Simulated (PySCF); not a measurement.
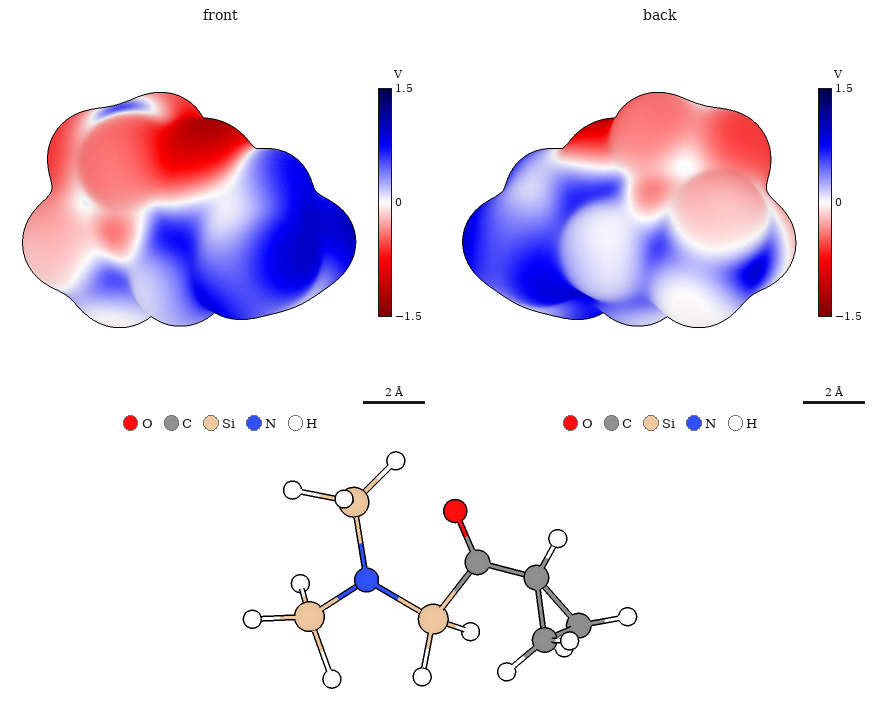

Figure. C4H13NOSi3. The electrostatic potential painted on the density surface at 0.001 e/bohr³, seen from the front and from behind; red is negative and blue positive. The bare structure is drawn below in the same view.

Geometry: GFN2-xTB.

The calculation used PBE0/pcSseg-1, SCF density, gas phase, non-relativistic (PySCF 2.14.0).

```xyz
22

O    -0.0235    1.8786    0.2783
C     0.7108    0.9185    0.1074
Si   -0.1088   -0.7450   -0.3501
N    -1.7784   -0.3940   -0.2154
Si   -2.3961    1.2417    0.1185
Si   -2.9314   -1.6758   -0.4706
C     2.1646    1.0851    0.2392
C     3.1143    0.1886   -0.5165
C     2.9779    0.0270    0.9515
H     0.2937   -1.0998   -1.7201
H     0.3258   -1.7923    0.5839
H    -2.1262    1.6136    1.5024
H    -3.8564    1.0127    0.0654
H    -2.1141    2.1306   -1.0019
H    -3.7503   -1.8407    0.7296
H    -2.1528   -2.8908   -0.7163
H    -3.7560   -1.3691   -1.6387
H     2.4707    2.1152    0.3950
H     4.0106    0.6445   -0.9094
H     2.6860   -0.5668   -1.1547
H     2.4545   -0.8363    1.3279
H     3.7746    0.3739    1.5923
```

### Which sites attract a positive test charge, and which a negative one?

A positive charge is drawn to the negative regions and a negative charge to the positive ones. The most negative region (about −1.2 V, or −28 kcal/mol for a unit charge) lies over O1, the most positive (about +1.0 V, or +23 kcal/mol for a unit charge) over the C, H and Si atoms. O1 is a likely acceptor of a hydrogen bond.

Time and hardware: the PBE0/pcSseg-1 NMR shielding run behind this (22 atoms in its input) needed 3.1 min of wall time on one thread of Intel Xeon at 2.5 GHz, with a peak memory of 1.1 GiB. The host was shared, so the time is rough.
